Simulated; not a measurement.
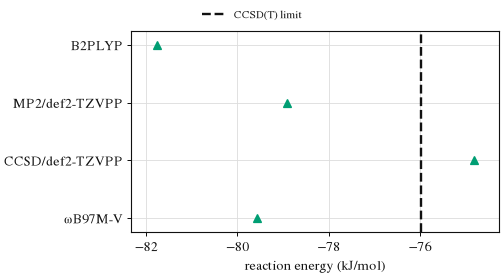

Electronic reaction energy of CH₄ClFGe ([CH3][GeH]([F])[Cl]) + HBr (Br) → GeHBrClF ([F][GeH]([Cl])[Br]) + CH₄ (C) (SMILES in brackets) at several levels (functionals in def2-TZVPP unless a basis is named), isolated molecules at PBE0-D4 triple-zeta geometries, minima by their frequencies, no zero-point or thermal terms. The line is frozen-core CCSD(T) at the basis limit (MP2 extrapolated from triple and quadruple zeta, plus CCSD(T) less MP2 in a smaller set). B2PLYP holds a correlation term that converges slowly with the basis, so part of the distance to the limit is basis error. No dispersion term is added to B2PLYP. The distance of MP2/def2-TZVPP and CCSD/def2-TZVPP to the limit includes basis error.

### What range do the values span, the line included?

From −81.8 kJ/mol (B2PLYP) to −74.8 kJ/mol (CCSD/def2-TZVPP).

### Give the values.

| level | kJ/mol | less CCSD(T) limit |
| --- | --- | --- |
| B2PLYP | −81.8 | −5.8 |
| MP2/def2-TZVPP | −78.9 | −2.9 |
| CCSD/def2-TZVPP | −74.8 | 1.2 |
| ωB97M-V | −79.6 | −3.6 |
| CCSD(T) limit | −76.0 | 0.0 |

Note: no scalar relativity up to krypton; outer-core shells are correlated without core-valence functions, which makes the correlated values less sure.
